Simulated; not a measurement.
Run report: NbZn2P3, geometry relaxation (part 1 of 3)

The run: geometry relaxation of NbZn2P3 (6 atoms in the cell). Method and program: DFT, r2SCAN+rVV10, plane waves, PAW, no spin polarisation.

The structure was built on a prototype by a generator; it need not be a known phase. The geometry comes from this level: PBEsol.

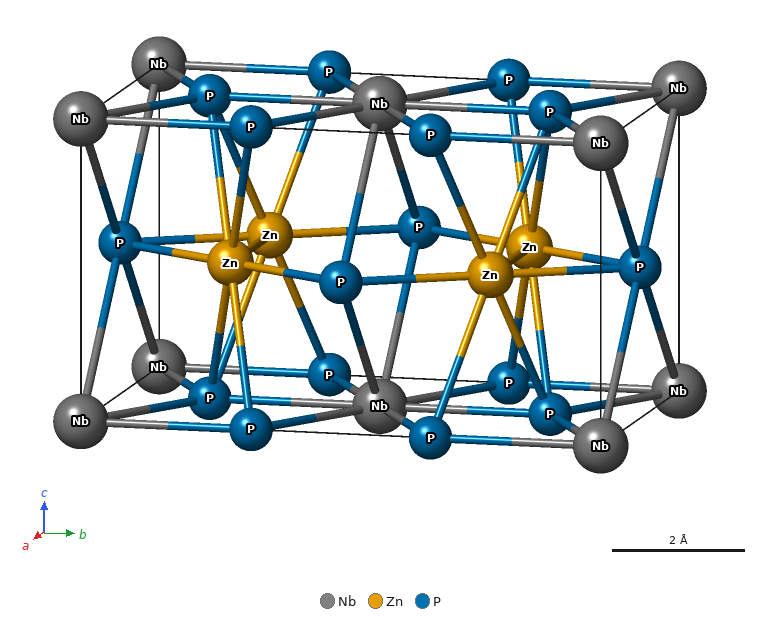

The starting structure (ball-and-stick view of the cell 2 times as large as that of the calculation, set on its symmetry axes, seen slightly off an axis). An atom can appear more than once, as a periodic image.

### The input
```yaml
crystal:
  lattice:
    - [2.3800412145, -4.0836745991, 0.0]
    - [2.3800412145, 4.0836745991, 0.0]
    - [0.0, 0.0, 4.6796803227]
  atoms:
    - { symbol: Nb, position: [0.0, 0.0, 0.0] }
    - { symbol: Zn, position: [0.5, 0.0, 0.5] }
    - { symbol: Zn, position: [0.0, 0.5, 0.5] }
    - { symbol: P, position: [0.6726031202, 0.3273968798, 0.0] }
    - { symbol: P, position: [0.3273968798, 0.6726031202, 0.0] }
    - { symbol: P, position: [0.5, 0.5, 0.5] }
kpoints:
  mp_grid: { grid: [6, 6, 6] }
hamiltonian:
  xc: r2scan
  dispersion: rvv10
scf:
  occupations: { method: fermi_dirac, width: 0.03 }
relax:
  f_tol: 0.01
  cell: {}
  max_steps: 120
```

Launched with:
```bash
dft run input.yaml --threads 2 --pin off --max-ram 2211MiB --backend cpu --events-out ev --progress --plain --runs-dir out
```

### What the program printed
```
Engine: dft, aarch64-unknown-linux-gnu
Pseudopotentials: kind: paw
Pseudopotential: Nb, paw, valence charge 13, recommended cutoff 500 eV (meta_gga), Nb.paw
Pseudopotential: Zn, paw, valence charge 12, recommended cutoff 500 eV (meta_gga), Zn.paw
Pseudopotential: P, paw, valence charge 5, recommended cutoff 500 eV (meta_gga), P.paw
Functional definition: r2SCAN+rVV10
  parameter k0 = 0.174
  parameter k1 = 0.065
  parameter a1 = 4.9479
  exchange = r2scan_x(k0 = k0, k1 = k1, a1 = a1)
  correlation = r2scan_c + rvv10(11.95, 0.0093)
Crystal: 6 atoms, lattice volume = 90.967 Å³
Basis set: ecut = 500 eV, 2315 PW (Γ), exchange–correlation on 160×160×160 points (64 copies of the dense FFT grid, shifted against one another)
Bands: 32, of which v1, the nominal top of the filled ones, is band 26 counted from 1 (25 counted from 0)
Symmetry: 8 space group operations
Space group: Cmmm (ITA 65), of the structure as read, at distance tolerance 4.5e-5 Å
k-points: 52 of 216
Non-local potential: Nb, projectors of the file, l = 0: 3, l = 1: 2, l = 2: 2, l = 3: 1
Non-local potential: Zn, projectors of the file, l = 0: 2, l = 1: 2, l = 2: 3, l = 3: 1
Non-local potential: P, projectors of the file, l = 0: 2, l = 1: 2, l = 2: 2
PAW form: soft (Blöchl's): semilocal exchange-correlation on the pseudo side does not see the compensation charge
rVV10 density: all electrons in the spheres
PAW frozen core: Nb, regenerated for the run's functional (the file was generated under x = pbe(κ = 0.804, μ = 0.2195149727645171), c = pbe(β = 0.06672455060314922))
PAW frozen core: Zn, regenerated for the run's functional (the file was generated under x = pbe(κ = 0.804, μ = 0.2195149727645171), c = pbe(β = 0.06672455060314922))
PAW frozen core: P, regenerated for the run's functional (the file was generated under x = pbe(κ = 0.804, μ = 0.2195149727645171), c = pbe(β = 0.06672455060314922))
PAW one-centre angular grid: Nb, 590 points (default); XC on 160 Gauss nodes
PAW one-centre angular grid: Zn, 590 points (default); XC on 261 of its mesh's 2673 points in the sphere
PAW one-centre angular grid: P, 302 points (default); XC on 160 Gauss nodes
Initial density: superposition of atomic densities (neutral atoms: chi_scale 0, normalization atom), corrected by the library's trained network
Initial wavefunctions: pseudopotential atomic-orbital guess
Functional: x = r2scan, c = r2scan + rvv10(b = 11.95, C = 0.0093); τ floored in thin density (d = 2e-4 eV/Å³)
SCF iter   1: F=—  HF=-13484.973557 eV  |F-HF|=—  |Δ(HF+E_count)|=         —  Δρ=1.44e-2  dr2=1.22e-1  dr2_τ=2.72e-2  ethr=1.77e-3  ⟨swp⟩=7.5  Hψ=8264  notcnv=0  defer=1
preconditioner: auto → Kerker (q_TF=auto, 2.485 Å⁻¹)  [metal: Δε(μ)=0.020 eV  Ē_g=8.940 eV  σ=0.030 eV  W_gap=0.16  n_scr=20 (ndim 8)  ℏωp=25.8 eV  f_vac=0.000  D(μ)=3.16/eV (n_scr^D=20)]
SCF iter   2: F=—  HF=-13484.997176 eV  |F-HF|=—  |Δ(HF+E_count)|=   2.36e-2  Δρ=4.64e-3  dr2=2.73e-2  dr2_τ=1.14e-3  ethr=2.35e-4  ⟨swp⟩=2.3  Hψ=3395  notcnv=0  defer=37
SCF iter   3: F=—  HF=-13484.993764 eV  |F-HF|=—  |Δ(HF+E_count)|=   3.41e-3  Δρ=4.17e-3  dr2=1.20e-2  dr2_τ=2.57e-4  ethr=5.25e-5  ⟨swp⟩=2.0  Hψ=2889  notcnv=0  defer=37
SCF iter   4: F=—  HF=-13484.992677 eV  |F-HF|=—  |Δ(HF+E_count)|=   1.09e-3  Δρ=8.44e-4  dr2=7.47e-4  dr2_τ=2.86e-5  ethr=2.30e-5  ⟨swp⟩=2.0  Hψ=2916  notcnv=0  defer=37
SCF iter   5: F=—  HF=-13484.992878 eV  |F-HF|=—  |Δ(HF+E_count)|=   2.00e-4  Δρ=4.50e-4  dr2=2.82e-4  dr2_τ=3.10e-5  ethr=1.44e-6  ⟨swp⟩=2.7  Hψ=2695  notcnv=0  defer=37
SCF iter   6: F=—  HF=-13484.992875 eV  |F-HF|=—  |Δ(HF+E_count)|=   2.83e-6  Δρ=1.71e-4  dr2=3.68e-5  dr2_τ=4.29e-6  ethr=5.42e-7  ⟨swp⟩=2.9  Hψ=2928  notcnv=0  defer=37
SCF iter   7: F=—  HF=-13484.992884 eV  |F-HF|=—  |Δ(HF+E_count)|=   9.82e-6  Δρ=6.35e-5  dr2=2.58e-6  dr2_τ=1.77e-7  ethr=7.07e-8  ⟨swp⟩=2.6  Hψ=2815  notcnv=0  defer=37
SCF iter   8: F=—  HF=-13484.992888 eV  |F-HF|=—  |Δ(HF+E_count)|=   3.51e-6  Δρ=2.58e-5  dr2=4.82e-7  dr2_τ=1.99e-8  ethr=4.96e-9  ⟨swp⟩=2.0  Hψ=2913  notcnv=0  defer=37
SCF iter   9: F=-13484.992889 eV  HF=-13484.992888 eV  |F-HF|=4.11e-8  |Δ(HF+E_count)|=   4.63e-7  Δρ=7.65e-6  dr2=3.29e-8  dr2_τ=1.62e-9  ethr=1.92e-10  ⟨swp⟩=5.1  Hψ=6521  notcnv=0
SCF 1 converged in 9 iterations: F = -13484.992889 eV  dr2 = 3.29e-8
  greatest PAW one-centre occupation: 1.000 electrons in one spin orbital (limit 2), on the Nb atom at site 0 (counted from 0), in its partial waves of l = 0
relax step   1: F+E_penalty+E_count = -13484.99288851 eV  Δ(F+E_penalty+E_count) = +0.000e0 eV  max|allowed force component| = 3.721e-2 eV/Å  Δτ_max = 0.0000 Å  P = +2.069 GPa  Ω = 90.967 Å³  (9 SCF iters, dr2 threshold 1.00e-7 eV, accepted)
Crystal: 6 atoms, lattice volume = 92.713 Å³
Basis set: ecut = 500 eV, 2399 PW (Γ), exchange–correlation on 160×160×160 points (64 copies of the dense FFT grid, shifted against one another)
rVV10 density: all electrons in the spheres
Initial density: handed on by an earlier stage of this run
Initial wavefunctions: those handed on with the density
iter 1 solved again at ethr=1.12e-5 eV; its pass at ethr=3.10e-3 eV (dr2=5.83e-3 eV) is discarded
SCF iter   1: F=—  HF=-13484.995662 eV  |F-HF|=—  |Δ(HF+E_count)|=         —  Δρ=1.77e-3  dr2=5.79e-3  dr2_τ=9.18e-3  ethr=1.12e-5  ⟨swp⟩=2.0  Hψ=10053  notcnv=0
preconditioner: auto → Kerker (q_TF=auto, 2.478 Å⁻¹)  [metal: Δε(μ)=0.009 eV  Ē_g=8.741 eV  σ=0.030 eV  W_gap=0.07  n_scr=20 (ndim 8)  ℏωp=25.6 eV  f_vac=0.000  D(μ)=3.55/eV (n_scr^D=20)]
SCF iter   2: F=—  HF=-13485.015488 eV  |F-HF|=—  |Δ(HF+E_count)|=   1.98e-2  Δρ=1.15e-3  dr2=2.80e-3  dr2_τ=2.79e-4  ethr=1.11e-5  ⟨swp⟩=2.0  Hψ=3319  notcnv=0
SCF iter   3: F=—  HF=-13485.015160 eV  |F-HF|=—  |Δ(HF+E_count)|=   3.28e-4  Δρ=5.79e-4  dr2=7.03e-4  dr2_τ=9.52e-6  ethr=5.39e-6  ⟨swp⟩=1.5  Hψ=1699  notcnv=0
SCF iter   4: F=—  HF=-13485.015065 eV  |F-HF|=—  |Δ(HF+E_count)|=   9.43e-5  Δρ=2.44e-4  dr2=4.12e-5  dr2_τ=9.29e-6  ethr=1.35e-6  ⟨swp⟩=2.3  Hψ=2702  notcnv=0
SCF iter   5: F=—  HF=-13485.015068 eV  |F-HF|=—  |Δ(HF+E_count)|=   2.43e-6  Δρ=1.05e-4  dr2=9.14e-6  dr2_τ=3.71e-7  ethr=7.93e-8  ⟨swp⟩=2.0  Hψ=2703  notcnv=0
SCF iter   6: F=—  HF=-13485.015065 eV  |F-HF|=—  |Δ(HF+E_count)|=   3.32e-6  Δρ=5.61e-5  dr2=1.98e-6  dr2_τ=7.90e-8  ethr=1.76e-8  ⟨swp⟩=2.0  Hψ=2654  notcnv=0
SCF iter   7: F=-13485.015065 eV  HF=-13485.015065 eV  |F-HF|=3.69e-8  |Δ(HF+E_count)|=   8.68e-7  Δρ=1.84e-5  dr2=2.79e-7  dr2_τ=3.98e-9  ethr=1.15e-9  ⟨swp⟩=4.5  Hψ=6011  notcnv=0
SCF 2 converged in 7 iterations: F = -13485.015065 eV  dr2 = 2.79e-7
relax step   2: F+E_penalty+E_count = -13485.01506549 eV  Δ(F+E_penalty+E_count) = -2.218e-2 eV  max|allowed force component| = 1.249e-2 eV/Å  Δτ_max = 0.0020 Å  P = +0.109 GPa  Ω = 92.713 Å³  energy of the carried Pulay correction = -4.787e-4 eV  (7 SCF iters, dr2 threshold 6.00e-7 eV, accepted)
Crystal: 6 atoms, lattice volume = 93.510 Å³
Basis set: ecut = 500 eV, 2411 PW (Γ), exchange–correlation on 160×160×160 points (64 copies of the dense FFT grid, shifted against one another)
rVV10 density: all electrons in the spheres
iter 1 solved again at ethr=1.23e-5 eV; its pass at ethr=3.10e-3 eV (dr2=6.41e-3 eV) is discarded
SCF iter   1: F=—  HF=-13485.017262 eV  |F-HF|=—  |Δ(HF+E_count)|=         —  Δρ=1.60e-3  dr2=5.65e-3  dr2_τ=4.49e-3  ethr=1.23e-5  ⟨swp⟩=2.1  Hψ=9584  notcnv=0
preconditioner: auto → Kerker (q_TF=auto, 2.474 Å⁻¹)  [metal: Δε(μ)=0.040 eV  Ē_g=8.695 eV  σ=0.030 eV  W_gap=0.32  n_scr=20 (ndim 8)  ℏωp=25.5 eV  f_vac=0.000  D(μ)=3.75/eV (n_scr^D=28)]
SCF iter   2: F=—  HF=-13485.024998 eV  |F-HF|=—  |Δ(HF+E_count)|=   7.74e-3  Δρ=1.05e-3  dr2=2.17e-3  dr2_τ=2.68e-4  ethr=1.09e-5  ⟨swp⟩=2.0  Hψ=3269  notcnv=0
SCF iter   3: F=—  HF=-13485.024784 eV  |F-HF|=—  |Δ(HF+E_count)|=   2.14e-4  Δρ=4.75e-4  dr2=4.15e-4  dr2_τ=1.01e-5  ethr=4.18e-6  ⟨swp⟩=1.7  Hψ=1723  notcnv=0
SCF iter   4: F=—  HF=-13485.024760 eV  |F-HF|=—  |Δ(HF+E_count)|=   2.33e-5  Δρ=1.91e-4  dr2=2.57e-5  dr2_τ=4.71e-6  ethr=7.99e-7  ⟨swp⟩=2.1  Hψ=2224  notcnv=0
SCF iter   5: F=—  HF=-13485.024764 eV  |F-HF|=—  |Δ(HF+E_count)|=   3.60e-6  Δρ=9.56e-5  dr2=7.21e-6  dr2_τ=2.09e-7  ethr=4.95e-8  ⟨swp⟩=2.0  Hψ=2686  notcnv=0
SCF iter   6: F=—  HF=-13485.024762 eV  |F-HF|=—  |Δ(HF+E_count)|=   1.59e-6  Δρ=4.98e-5  dr2=1.78e-6  dr2_τ=4.84e-8  ethr=1.39e-8  ⟨swp⟩=2.0  Hψ=2642  notcnv=0
SCF iter   7: F=-13485.024763 eV  HF=-13485.024763 eV  |F-HF|=2.68e-8  |Δ(HF+E_count)|=   8.02e-7  Δρ=1.22e-5  dr2=1.67e-7  dr2_τ=3.16e-9  ethr=1.15e-9  ⟨swp⟩=5.0  Hψ=7015  notcnv=0
SCF 3 converged in 7 iterations: F = -13485.024763 eV  dr2 = 1.67e-7
relax step   3: F+E_penalty+E_count = -13485.02476328 eV  Δ(F+E_penalty+E_count) = -9.698e-3 eV  max|allowed force component| = 6.870e-3 eV/Å  Δτ_max = 0.0012 Å  P = -0.399 GPa  Ω = 93.510 Å³  energy of the carried Pulay correction = -6.941e-4 eV  (7 SCF iters, dr2 threshold 6.00e-7 eV, accepted)
Crystal: 6 atoms, lattice volume = 94.348 Å³
Basis set: ecut = 500 eV, 2405 PW (Γ), exchange–correlation on 160×160×160 points (64 copies of the dense FFT grid, shifted against one another)
rVV10 density: all electrons in the spheres
iter 1 solved again at ethr=4.88e-5 eV; its pass at ethr=3.10e-3 eV (dr2=2.54e-2 eV) is discarded
SCF iter   1: F=—  HF=-13485.009256 eV  |F-HF|=—  |Δ(HF+E_count)|=         —  Δρ=3.44e-3  dr2=2.54e-2  dr2_τ=1.76e-2  ethr=4.88e-5  ⟨swp⟩=2.1  Hψ=10603  notcnv=0
preconditioner: auto → Kerker (q_TF=auto, 2.470 Å⁻¹)  [metal: Δε(μ)=0.026 eV  Ē_g=8.680 eV  σ=0.030 eV  W_gap=0.22  n_scr=20 (ndim 8)  ℏωp=25.4 eV  f_vac=0.000  D(μ)=3.56/eV (n_scr^D=22)]
SCF iter   2: F=—  HF=-13485.035506 eV  |F-HF|=—  |Δ(HF+E_count)|=   2.62e-2  Δρ=2.03e-3  dr2=6.46e-3  dr2_τ=9.11e-4  ethr=4.88e-5  ⟨swp⟩=2.2  Hψ=3326  notcnv=0  defer=1
SCF iter   3: F=—  HF=-13485.034979 eV  |F-HF|=—  |Δ(HF+E_count)|=   5.26e-4  Δρ=9.76e-4  dr2=1.48e-3  dr2_τ=8.10e-5  ethr=1.24e-5  ⟨swp⟩=2.0  Hψ=1808  notcnv=0  defer=1
SCF iter   4: F=—  HF=-13485.034959 eV  |F-HF|=—  |Δ(HF+E_count)|=   1.96e-5  Δρ=5.56e-4  dr2=3.03e-4  dr2_τ=8.07e-6  ethr=2.85e-6  ⟨swp⟩=2.6  Hψ=2943  notcnv=0  defer=1
SCF iter   5: F=—  HF=-13485.034943 eV  |F-HF|=—  |Δ(HF+E_count)|=   1.61e-5  Δρ=2.20e-4  dr2=6.06e-5  dr2_τ=1.34e-6  ethr=5.82e-7  ⟨swp⟩=2.0  Hψ=2675  notcnv=0  defer=1
SCF iter   6: F=—  HF=-13485.034940 eV  |F-HF|=—  |Δ(HF+E_count)|=   3.38e-6  Δρ=1.18e-4  dr2=1.49e-5  dr2_τ=3.21e-7  ethr=1.17e-7  ⟨swp⟩=2.1  Hψ=2688  notcnv=0  defer=1
SCF iter   7: F=-13485.034943 eV  HF=-13485.034943 eV  |F-HF|=2.09e-7  |Δ(HF+E_count)|=   3.35e-6  Δρ=2.65e-5  dr2=4.98e-7  dr2_τ=3.47e-8  ethr=1.15e-9  ⟨swp⟩=4.8  Hψ=8966  notcnv=0
SCF 4 converged in 7 iterations: F = -13485.034943 eV  dr2 = 4.98e-7
relax step   4: F+E_penalty+E_count = -13485.03494310 eV  Δ(F+E_penalty+E_count) = -1.018e-2 eV  max|allowed force component| = 8.930e-3 eV/Å  Δτ_max = 0.0010 Å  P = -0.367 GPa  Ω = 94.348 Å³  energy of the carried Pulay correction = -9.186e-4 eV  (7 SCF iters, dr2 threshold 6.00e-7 eV, accepted)
Crystal: 6 atoms, lattice volume = 94.546 Å³
Basis set: ecut = 500 eV, 2401 PW (Γ), exchange–correlation on 160×160×160 points (64 copies of the dense FFT grid, shifted against one another)
rVV10 density: all electrons in the spheres
iter 1 solved again at ethr=1.18e-5 eV; its pass at ethr=3.10e-3 eV (dr2=6.15e-3 eV) is discarded
```

Run time: the r2SCAN+rVV10 relaxation behind this (6 atoms in its input) took 2.8 min (wall time) on 2 threads of Arm Neoverse V1, with a peak memory of 0.82 GiB. The host was shared with other jobs. The program was a development build.
